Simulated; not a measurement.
# Ca on the Sc(0001) surface

Ca atoms on one face of a Sc(0001) slab of four planes, one for every four atoms of the outermost plane. The atoms were relaxed with r²SCAN. Deeper planes are drawn paler.

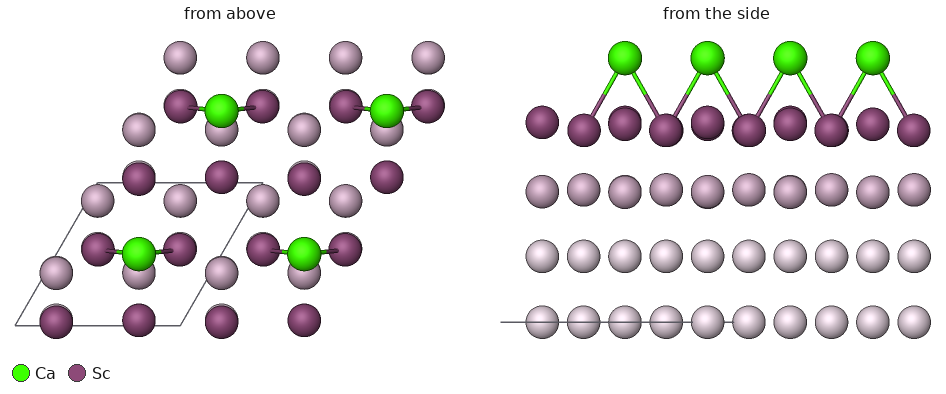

Each Ca sits on a bridge between two atoms, 2.75 Å above the outermost plane of Sc, with Ca–Sc distances of 3.33 Å. Whether another site would be lower in energy isn't told by this run.

Cost of the run (relaxation of atoms and DOS, r2SCAN, CaSc16, 17 atoms, k-mesh 5×5×1, cutoff 500 eV): 18 min of wall time on 4 threads of Intel Xeon Platinum 8259CL at 2.50GHz (Skylake/Cascade Lake), shared host.
